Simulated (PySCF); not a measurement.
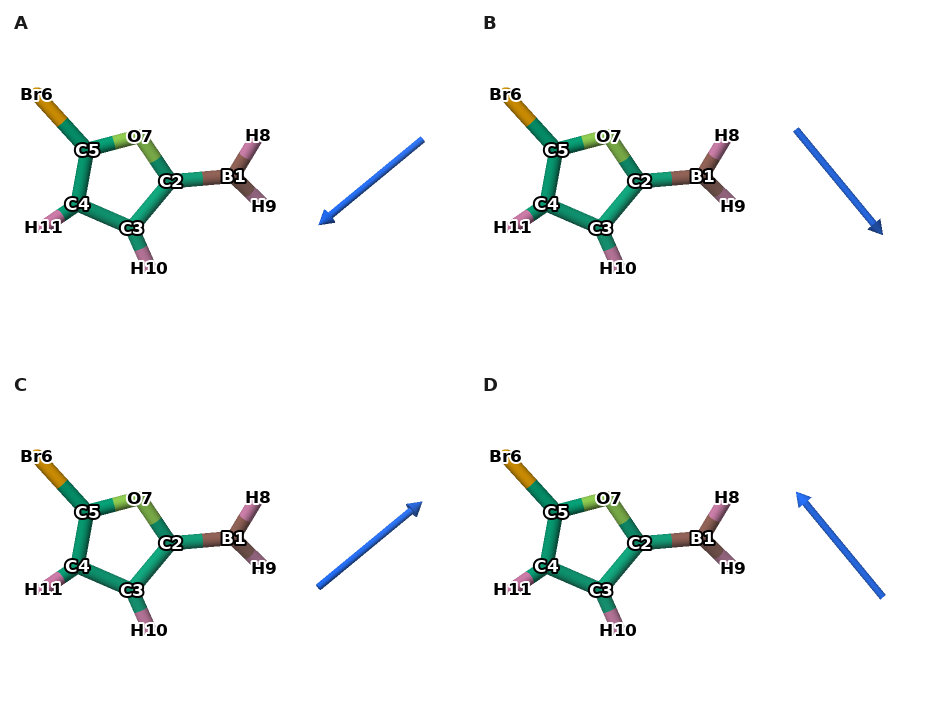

The same molecule four times, each with an arrow. Geometry: a frame of a GFN2-xTB molecular-dynamics simulation, not a minimum. Level of theory: PBE0/pcSseg-1, gas phase (PySCF 2.14.0).

Question: Which arrow points along the dipole moment, from the negative to the positive end?

Answer: A. The dipole moment is 1.94 D; it points from the side of H8 to the side of H11 (the outermost atoms at the two ends).

Timing: the PBE0/pcSseg-1 NMR shielding run behind this (11 atoms in its input) needed 51 s on one thread (processor not recorded).
